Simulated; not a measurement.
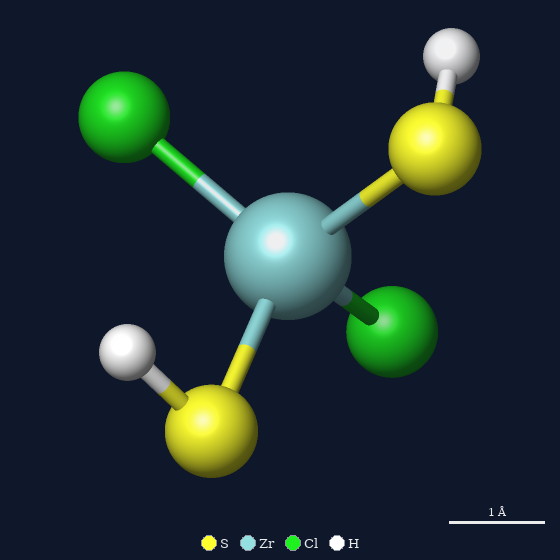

Starting geometry of the run.

The calculation was set up as follows.

```yaml
crystal:
  periodic: [false, false, false]
  atoms:
    - {symbol: S, position_ang: [-1.702414, -0.207282, 1.606972]}
    - {symbol: Zr, position_ang: [-0.247768, -0.153055, -0.312648]}
    - {symbol: S, position_ang: [1.962714, -0.466353, 0.609427]}
    - {symbol: Cl, position_ang: [-0.777481, -1.903379, -1.749428]}
    - {symbol: Cl, position_ang: [-0.330026, 1.919369, -1.374382]}
    - {symbol: H, position_ang: [-1.420274, 1.094550, 1.828857]}
    - {symbol: H, position_ang: [2.515249, -0.283850, -0.608778]}
basis:
  gaussian: {orbitals: def2-SVP}
magnetization: {spin_polarized: true, initial_magnetization: 0}
hamiltonian: {xc: {name: revPBE}, dispersion: d4}
md: {timestep: 1 fs, n_steps: 20, ensemble: nvt_langevin, temperature: 1000, initial_velocities: maxwell_boltzmann, friction: 0.01, seed: 604}
```

It was started with:

```sh
dft run in.yaml --threads 4 --pin off --events-out ev --progress --plain --max-ram 10444MiB
```

Result (its end):

```
mean field -48013.74580192 eV, -1764.4726133348 hartree, gradient 1.1e-5 eV, S^2 0.000000; 1 other end points of the search recorded, 0 dependent functions left out
the calculation of the forces begins
reference -48013.74590552 eV, -1764.4726171419 hartree; 40, 40 occupied and 73, 73 virtual orbitals, 1194 factors
md step    20: t =    20.00 fs  T =   709.8 K  F+E_penalty+E_count = -48014.28987688 eV  E_kin = 0.642224 eV  (32 SCF iters, 9 dispersion substeps)
Total energy: -48014.28998048 eV, -1764.4926115278 hartree
Atom 0 at    -1.748782    -0.157195     1.657208 Å, force     0.690199     1.260978     0.151816 eV/Å
Atom 1 at    -0.286609    -0.206865    -0.329186 Å, force     1.152006     2.123147     1.049474 eV/Å
Atom 2 at     2.007267    -0.480329     0.694311 Å, force    -0.092029     0.392476    -0.402035 eV/Å
Atom 3 at    -0.888093    -1.921372    -1.687835 Å, force    -0.348601    -1.024934    -0.709387 eV/Å
Atom 4 at    -0.261502     1.952734    -1.409807 Å, force    -0.058392    -0.803581     0.357372 eV/Å
Atom 5 at    -1.184181     1.102879     2.097831 Å, force    -0.547418    -1.421894    -0.546214 eV/Å
Atom 6 at     2.875667     0.482940     0.161213 Å, force    -0.795766    -0.526190     0.098974 eV/Å
Dipole moment:     0.078618     0.150436    -0.034912 e Å
```

Self-consistency was reached.

Time and hardware: a run of the calculation behind this (7 atoms in its input) took 67 s on 4 threads of Arm Neoverse V1. The host was shared, so the time is rough. The program was a development build.
